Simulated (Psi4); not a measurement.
# A workflow on C2H2FSi− (SMILES C#C[SiH-]F)

We compute a geometry optimisation (MP2/6-311G**), then the harmonic vibrations, then the energy (CCSD(T)/cc-pVDZ) of C2H2FSi−. 

The calculation is run with Psi4 1.11.

## 1. The structure to begin with

C2H2FSi−: 6 atoms, total charge -1, spin state singlet. SMILES: `C#C[SiH-]F`. The shape is that of a GFN2-xTB optimisation. The run starts from this shape.

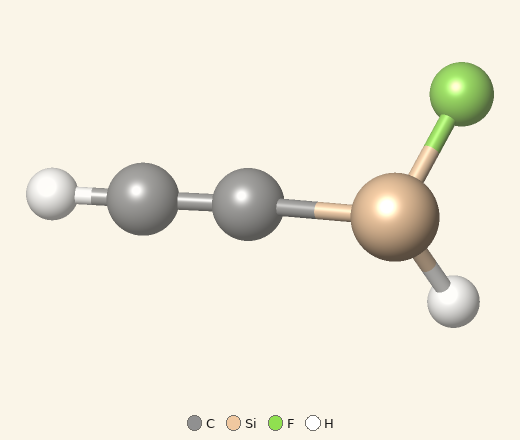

Viewed from a chosen angle; carbon grey, silicon light orange, fluorine green, hydrogen white.

## 2. A geometry optimisation at MP2/6-311G(d,p) (density fitting, density fitting for correlation) (run 1)

job.in reads:

```
memory 1600 mb

molecule {
  -1 1
  C      1.111270    -0.445760    -1.230420
  C      0.327710    -0.094560    -0.377550
  Si    -0.326790     0.561260     1.245330
  F     -1.396830    -0.723260     1.675750
  H      1.713780    -0.774250    -2.040660
  H     -1.429140     1.476570     0.727570
}

set globals {
  reference rhf
  geom_maxiter 60
  freeze_core true
}

e_tot, wfn = opt('mp2/6-311G**', return_wfn=True)
```

Run with:

```
$ psi4 job.in job.out -n 1
```

job.out:

```text
Psi4 1.11 release

gradient() will perform analytic gradient computation.
    SCF Algorithm Type (re)set to DF.

   => Loading Basis Set <=

    Name: 6-311G**
    Role: ORBITAL
    Keyword: BASIS

         ---------------------------------------------------------
                                   SCF
                              RHF Reference
                        1 Threads,   1525 MiB Core
         ---------------------------------------------------------

  ==> Geometry <==

    Molecular point group: c1
    Full point group: C1

    Geometry (in Angstrom), charge = -1, multiplicity = 1:

       Center              X                  Y                   Z               Mass
    ------------   -----------------  -----------------  -----------------  -----------------
         C            1.359595095156    -0.393500397232    -1.861430505682    12.000000000000
         C            0.576035095156    -0.042300397232    -1.008560505682    12.000000000000
         SI          -0.078464904844     0.613519602768     0.614319494318    27.976926534650
         F           -1.148504904844    -0.671000397232     1.044739494318    18.998403162730
         H            1.962105095156    -0.721990397232    -2.671670505682     1.007825032230
         H           -1.180814904844     1.528829602768     0.096559494318     1.007825032230

  Running in c1 symmetry.

  Rotational constants: A =      0.58286  B =      0.11528  C =      0.09889 [cm^-1]
  Rotational constants: A =  17473.55470  B =   3455.96517  C =   2964.74912 [MHz]
  Nuclear repulsion =  126.809780261077904

  Charge       = -1
  Multiplicity = 1
  Electrons    = 38
  Nalpha       = 19
  Nbeta        = 19

  ==> Algorithm <==

  SCF Algorithm Type is DF.
  DIIS enabled.
  MOM disabled.
  Fractional occupation disabled.
  Guess Type is SAD.
  Energy threshold   = 1.00e-10
  Density threshold  = 1.00e-10
  Integral threshold = 1.00e-12

  ==> Primary Basis <==

  Basis Set: 6-311G**
    Blend: 6-311G**
    Number of shells: 44
    Number of basis functions: 92
    Number of Cartesian functions: 96
    Spherical Harmonics?: true
    Max angular momentum: 2

   => Loading Basis Set <=

    Name: (6-311G** AUX)
    Role: JKFIT
    Keyword: DF_BASIS_SCF

  ==> Integral Setup <==

  DFHelper Memory: AOs need 0.028 GiB; user supplied 1.118 GiB.
  SCF_SUBTYPE=INCORE selected. In-core MEM_DF algorithm will be used.
  Using in-core AOs.

  ==> MemDFJK: Density-Fitted J/K Matrices <==

    J tasked:                   Yes
    K tasked:                   Yes
    wK tasked:                   No
    Memory [MiB]:              1144
    Algorithm:                 Core
    Schwarz Cutoff:           1E-12
    Mask sparsity (%):       5.6474
    Fitting Condition:        1E-10

   => Auxiliary Basis Set <=

  Basis Set: (6-311G** AUX)
    Blend: CC-PVTZ-JKFIT
    Number of shells: 132
    Number of basis functions: 418
    Number of Cartesian functions: 503
    Spherical Harmonics?: true
    Max angular momentum: 4

  Minimum eigenvalue in the overlap matrix is 6.4008392604E-04.
  Reciprocal condition number of the overlap matrix is 1.4131309756E-04.
    Using symmetric orthogonalization.

  ==> Pre-Iterations <==

  SCF Guess: Superposition of Atomic Densities via on-the-fly atomic UHF (no occupation information).

   -------------------------
    Irrep   Nso     Nmo
   -------------------------
     A         92      92
   -------------------------
    Total      92      92
   -------------------------

  ==> Iterations <==

                           Total Energy        Delta E     RMS |[F,P]|

   @DF-RHF iter SAD:  -463.89075420106906   -4.63891e+02   0.00000e+00
   @DF-RHF iter   1:  -465.17288581023581   -1.28213e+00   5.27121e-03 ADIIS/DIIS
   @DF-RHF iter   2:  -465.26652346246249   -9.36377e-02   2.94773e-03 ADIIS/DIIS
   @DF-RHF iter   3:  -465.29369602348544   -2.71726e-02   4.57899e-04 ADIIS/DIIS
   @DF-RHF iter   4:  -465.29536157592906   -1.66555e-03   1.97316e-04 ADIIS/DIIS
   @DF-RHF iter   5:  -465.29576583567712   -4.04260e-04   6.79867e-05 DIIS
   @DF-RHF iter   6:  -465.29581533877973   -4.95031e-05   2.86651e-05 DIIS
   @DF-RHF iter   7:  -465.29582641413225   -1.10754e-05   1.05193e-05 DIIS
   @DF-RHF iter   8:  -465.29582857625832   -2.16213e-06   5.40287e-06 DIIS
   @DF-RHF iter   9:  -465.29582941574449   -8.39486e-07   2.35754e-06 DIIS
   @DF-RHF iter  10:  -465.29582961440394   -1.98659e-07   5.81334e-07 DIIS
   @DF-RHF iter  11:  -465.29582962395722   -9.55328e-09   1.49283e-07 DIIS
   @DF-RHF iter  12:  -465.29582962439395   -4.36728e-10   3.13148e-08 DIIS
   @DF-RHF iter  13:  -465.29582962441191   -1.79625e-11   7.20524e-09 DIIS
   @DF-RHF iter  14:  -465.29582962441361   -1.70530e-12   1.98128e-09 DIIS
   @DF-RHF iter  15:  -465.29582962441339    2.27374e-13   6.68830e-10 DIIS
   @DF-RHF iter  16:  -465.29582962441299    3.97904e-13   3.43724e-10 DIIS
   @DF-RHF iter  17:  -465.29582962441287    1.13687e-13   1.84571e-10 DIIS
   @DF-RHF iter  18:  -465.29582962441327   -3.97904e-13   9.10229e-11 DIIS
  Energy and wave function converged.

  ==> Post-Iterations <==

    Orbital Energies [Eh]
    ---------------------

    Doubly Occupied:

       1A    -68.571466     2A    -26.015656     3A    -11.045025
       4A    -11.038504     5A     -5.912852     6A     -4.018594
       7A     -4.017905     8A     -4.016748     9A     -1.308932
      10A     -0.842099    11A     -0.578127    12A     -0.512299
      13A     -0.416523    14A     -0.405923    15A     -0.385247
      16A     -0.280706    17A     -0.233305    18A     -0.222479
      19A     -0.078756

    Virtual:

[... 18 lines left out ...]
    One-Electron Energy =                -904.4089254511959552
[... 155 lines left out ...]
	 Correlation Energy        =      -0.5652016234967627 [Eh]
[... 191 lines left out ...]
   @DF-RHF iter   3:  -465.29610419952820   -5.40751e-05   3.33493e-05 DIIS
[... 13 lines left out ...]
  Energy and wave function converged.
[... 95 lines left out ...]
	 Singles Energy            =      -0.0000000000000000 [Eh]
[... 160 lines left out ...]
   @DF-RHF iter   0:  -465.29428956248086   -4.65294e+02   6.81424e-04
[... 13 lines left out ...]
   @DF-RHF iter  14:  -465.29657425666278    7.95808e-13   1.33319e-10 DIIS
[... 81 lines left out ...]
    CGRSolver converged.
[... 88 lines left out ...]
	  Convergence Criteria     1.00e-06 *    3.00e-04 *             o    1.20e-03 *             o
[... 99 lines left out ...]
   @DF-RHF iter  12:  -465.29729603652095   -2.84217e-13   4.71292e-10 DIIS
[... 68 lines left out ...]
             Iter  Converged  Remaining    Residual
[... 165 lines left out ...]
   @DF-RHF iter   1:  -465.29764852106598    1.83574e-03   5.36495e-05 DIIS
[... 13 lines left out ...]
  Energy and wave function converged.
[... 95 lines left out ...]
	 Singles Energy            =      -0.0000000000000000 [Eh]
[... 149 lines left out ...]
   @DF-RHF iter   0:  -465.29789072568445   -4.65298e+02   1.56494e-04
[... 13 lines left out ...]
  Energy and wave function converged.
[... 95 lines left out ...]
	 Singles Energy            =      -0.0000000000000000 [Eh]
[... 149 lines left out ...]
   @DF-RHF iter   0:  -465.29785309194654   -4.65298e+02   2.50260e-04
[... 13 lines left out ...]
   @DF-RHF iter  14:  -465.29769563037740   -5.68434e-14   3.60662e-11 DIIS
[... 95 lines left out ...]
	 Reference Energy          =    -465.2976956303774045 [Eh]
[... 148 lines left out ...]
                           Total Energy        Delta E     RMS |[F,P]|
[... 14 lines left out ...]
  Energy and wave function converged.
[... 95 lines left out ...]
	 Singles Energy            =      -0.0000000000000000 [Eh]
[... 149 lines left out ...]
   @DF-RHF iter   0:  -465.29776443913653   -4.65298e+02   3.42793e-05
[... 16 lines left out ...]
    Final Occupation by Irrep:
[... 92 lines left out ...]
	 Same-Spin Energy          =      -0.1428836819068837 [Eh]
[... 149 lines left out ...]
   @DF-RHF iter   1:  -465.29771980836722    1.45826e-05   2.93526e-07 DIIS
[... 24 lines left out ...]
    One-Electron Energy =                -902.3055129941516270
[... 84 lines left out ...]
	 Total Energy              =    -465.8654284244900055 [Eh]
[... 149 lines left out ...]
   @DF-RHF iter   4:  -465.29771963810276   -3.52429e-12   8.52128e-09 DIIS
[... 125 lines left out ...]
	                                 ==> Convergence Check <==
[... 94 lines left out ...]
   @DF-RHF iter   9:  -465.29771932426468    5.68434e-14   8.19801e-11 DIIS
[... 95 lines left out ...]
	 Reference Energy          =    -465.2977193242646763 [Eh]
[... 148 lines left out ...]
                           Total Energy        Delta E     RMS |[F,P]|
[... 25 lines left out ...]
    Nuclear Repulsion Energy =            125.8141719290170215
[... 84 lines left out ...]
	 Correlation Energy        =      -0.5677107701203588 [Eh]
[... 149 lines left out ...]
   @DF-RHF iter   3:  -465.29771940040723   -1.96678e-11   1.69723e-08 DIIS
[... 38 lines left out ...]
 Dipole X            :         -1.4771437            1.7945054            0.3173617
[... 75 lines left out ...]
	 SCS Correlation Energy    =      -0.5574196406081038 [Eh]
[... 144 lines left out ...]
   @DF-RHF iter   7:  -465.29771943999970   -9.09495e-13   3.21510e-10 DIIS
[... 68 lines left out ...]
             Iter  Converged  Remaining    Residual
[... 100 lines left out ...]
	   Step    Total Energy     Delta E     Max Force     RMS Force      Max Disp      RMS Disp
[... 92 lines left out ...]
    Final Occupation by Irrep:
[... 92 lines left out ...]
	 Same-Spin Energy          =      -0.1428845923869044 [Eh]
[... 149 lines left out ...]
   @DF-RHF iter   1:  -465.29771952713241    1.69048e-06   1.08600e-07 DIIS
[... 24 lines left out ...]
    Two-Electron Energy =                 311.1895428265928558
[... 89 lines left out ...]
	 SCS Same-Spin Energy      =      -0.0476282000565441 [Eh]
[... 144 lines left out ...]
   @DF-RHF iter   5:  -465.29771957469984    2.84217e-13   1.80215e-09 DIIS
[... 60 lines left out ...]
 Dipole Z            :          2.8639779           -3.5615022           -0.6975243
[... 6 lines left out ...]
  //>>>>>>>>>>>>>>>>>>>>>>>>>>>>>>>>>>>//
  //               DFMP2               //
  //<<<<<<<<<<<<<<<<<<<<<<<<<<<<<<<<<<<//

  ==> Geometry <==

    Molecular point group: c1
    Full point group: C1

    Geometry (in Angstrom), charge = -1, multiplicity = 1:

       Center              X                  Y                   Z               Mass
    ------------   -----------------  -----------------  -----------------  -----------------
         C            1.360279802842    -0.392750309681    -1.915651048769    12.000000000000
         C            0.664800771100     0.006455095503    -0.974714981641    12.000000000000
         SI          -0.123698232606     0.617109667927     0.670791539337    27.976926534650
         F           -1.137915655037    -0.706428922917     0.987490893892    18.998403162730
         H            1.908422791331    -0.731219474945    -2.764221848069     1.007825032230
         H           -1.136155945915     1.516804457246    -0.056747349898     1.007825032230

  Nuclear repulsion =  125.813916849365796
  Reference energy  = -465.297719574701432

  => Iterations <=

             Iter  Converged  Remaining    Residual
  CGR           1          0          1   9.027E-02
  CGR           2          0          1   2.930E-02
  CGR           3          0          1   1.188E-02
  CGR           4          0          1   8.014E-03
  CGR           5          0          1   4.315E-03
  CGR           6          0          1   1.462E-03
  CGR           7          0          1   3.789E-04
  CGR           8          0          1   1.356E-04
  CGR           9          0          1   3.773E-05
  CGR          10          0          1   9.499E-06
  CGR          11          0          1   1.833E-06
  CGR          12          1          0   4.265E-07

    CGRSolver converged.

   => Auxiliary Basis Set <=

  Basis Set: (6-311G** AUX)
    Blend: CC-PVTZ-JKFIT
    Number of shells: 132
    Number of basis functions: 418
    Number of Cartesian functions: 503
    Spherical Harmonics?: true
    Max angular momentum: 4

	-----------------------------------------------------------
	 ==================> DF-MP2 Energies <====================
	-----------------------------------------------------------
	 Reference Energy          =    -465.2977195747014321 [Eh]
	 Singles Energy            =      -0.0000000000000000 [Eh]
	 Same-Spin Energy          =      -0.1428846064205092 [Eh]
	 Opposite-Spin Energy      =      -0.4248261703655787 [Eh]
	 Correlation Energy        =      -0.5677107767860878 [Eh]
	 Total Energy              =    -465.8654303514875323 [Eh]
	-----------------------------------------------------------
	 ================> DF-SCS-MP2 Energies <==================
	-----------------------------------------------------------
	 SCS Same-Spin Scale       =       0.3333333333333333 [-]
	 SCS Opposite-Spin Scale   =       1.2000000000000000 [-]
	 SCS Same-Spin Energy      =      -0.0476282021401697 [Eh]
	 SCS Opposite-Spin Energy  =      -0.5097914044386944 [Eh]
	 SCS Correlation Energy    =      -0.5574196065788641 [Eh]
	 SCS Total Energy          =    -465.8551391812803217 [Eh]
	-----------------------------------------------------------

  -Total Gradient:
     Atom            X                  Y                   Z
    ------   -----------------  -----------------  -----------------
       1        0.000094399826     0.000213050914    -0.000005257963
       2       -0.000026895790    -0.000047621504    -0.000033739960
       3       -0.000018025374    -0.000041417485     0.000024089092
       4        0.000010215019     0.000013681320    -0.000002369579
       5       -0.000058306529    -0.000137685365     0.000017786174
       6       -0.000001387153    -0.000000007882    -0.000000507765

	total time  =          3 seconds =       0.05 minutes

    			-----------------------------------------

    			 OPTKING 3.0: for geometry optimizations

    			        with contributions from

    			-----------------------------------------

	                            ===> Fragment 1 <==

	 Z (Atomic Numbers)          Masses                          Geom
	       6.000000            12.000000          2.57055628 -0.74219052 -3.62005583
	       6.000000            12.000000          1.25629139  0.01219836 -1.84194437
	      14.000000            27.976927         -0.23375578  1.16616826  1.26761230
	       9.000000            18.998403         -2.15034894 -1.33495719  1.86608734
	       1.000000             1.007825          3.60639641 -1.38180455 -5.22362224
	       1.000000             1.007825         -2.14702357  2.86634501 -0.10723695

	 - Coordinate -           - BOHR/RAD -       - ANG/DEG -
	 R(1,2)           =         2.336252           1.236292
	 R(1,5)           =         2.013330           1.065408
	 R(2,3)           =         3.636101           1.924142
[... 9 lines of this table left out ...]
	 l(2,1,5)         =         3.141593         180.000000

	        --- Internal Coordinate Step in ANG or DEG, aJ/ANG or AJ/DEG ---
	-------------------------------------------------------------------------------
	           Coordinate      Previous         Force          Change          New
	           ----------      --------        ------          ------        ------
	               R(1,2)       1.23629        0.00011        0.00000       1.23629
	               R(1,5)       1.06541        0.00000       -0.00000       1.06541
	               R(2,3)       1.92414       -0.00011       -0.00000       1.92414
[... 9 lines of this table left out ...]
	             l(2,1,5)     180.00000        0.00002        0.00700     180.00700
	-------------------------------------------------------------------------------

	                                 ==> Convergence Check <==

	Measures of convergence in internal coordinates in au.

	Criteria marked as inactive (o), active & met (*), and active & unmet ( ).

	----------------------------------------------------------------------------------------------
	   Step    Total Energy     Delta E     Max Force     RMS Force      Max Disp      RMS Disp
	----------------------------------------------------------------------------------------------
	  Convergence Criteria     1.00e-06 *    3.00e-04 *             o    1.20e-03 *             o
	----------------------------------------------------------------------------------------------
	    34    -465.86543035   -4.00e-08 *    3.00e-04 *    8.47e-05 o    1.22e-04 *    4.44e-05 o  ~
	----------------------------------------------------------------------------------------------

Next Geometry in Ang
	Fragment 1 (Ang)

	    C   1.3602618408  -0.3927959794  -1.9156482310
	    C   0.6647937544   0.0064178629  -0.9747075975
	   Si  -0.1236946724   0.6171077285   0.6707893233
	    F  -1.1379318584  -0.7064084212   0.9875205358
	    H   1.9084448388  -0.7311512992  -2.7642385093
	    H  -1.1361403715   1.5168006216  -0.0567683165

    Final optimized geometry and variables:
    Molecular point group: c1
    Full point group: C1

    Geometry (in Angstrom), charge = -1, multiplicity = 1:

    C            1.360279802842    -0.392750309681    -1.915651048769
    C            0.664800771100     0.006455095503    -0.974714981641
    SI          -0.123698232606     0.617109667927     0.670791539337
    F           -1.137915655037    -0.706428922917     0.987490893892
    H            1.908422791331    -0.731219474945    -2.764221848069
    H           -1.136155945915     1.516804457246    -0.056747349898

    Psi4 run time: 0:02:07.14

[set-up sections that repeat, and orbital energies of the middle runs, are left out above]
```

The script printed:

```text
Optimizer: Optimization complete!
```

It took 2.1 min on 1 thread of AMD EPYC 7R43 (Zen 3), shared host; peak memory 0.28 GiB.

The path in brief:

| step | energy from the first frame kept (eV) | largest force (eV/Å) |
| --- | --- | --- |
| 0 | 0.0000 | 2.4793 |
| 2 | -0.1127 | 0.3063 |
| 4 | -0.1188 | 0.1010 |
| 6 | -0.1196 | 0.0272 |
| 8 | -0.1196 | 0.0208 |
| 10 | -0.1197 | 0.0199 |
| 12 | -0.1197 | 0.0192 |
| 14 | -0.1197 | 0.0185 |
| 16 | -0.1197 | 0.0178 |
| 18 | -0.1197 | 0.0171 |
| 20 | -0.1197 | 0.0165 |
| 22 | -0.1197 | 0.0159 |
| 24 | -0.1197 | 0.0153 |
| 26 | -0.1197 | 0.0147 |
| 28 | -0.1197 | 0.0142 |
| 30 | -0.1197 | 0.0137 |
| 32 | -0.1197 | 0.0132 |
| 34 | -0.1197 | 0.0127 |
| 36 | -0.1197 | 0.0122 |
| 37 | -0.1197 | 0.0120 |

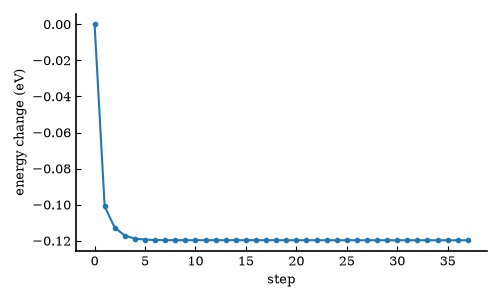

Energy along the run.

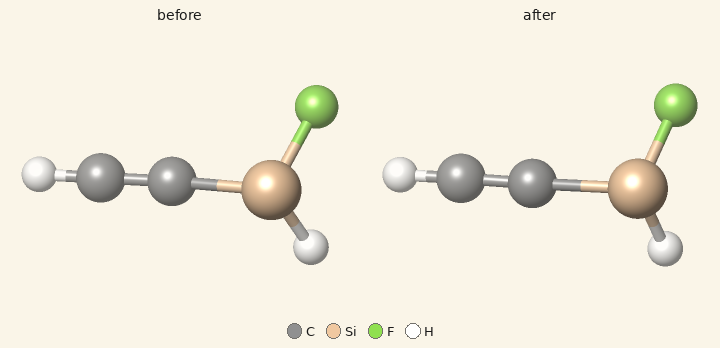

Before and after, at one scale.

After the run. Bond lengths: C1–C2 1.236 Å, C2–Si3 1.924 Å, Si3–F4 1.697 Å, C1–H5 1.065 Å, Si3–H6 1.537 Å. Angles: C1–C2–Si3 169.7°, C2–Si3–F4 99.0°, C2–C1–H5 176.6°, C2–Si3–H6 92.9°, F4–Si3–H6 98.7°.

[end of part 1 of 2]
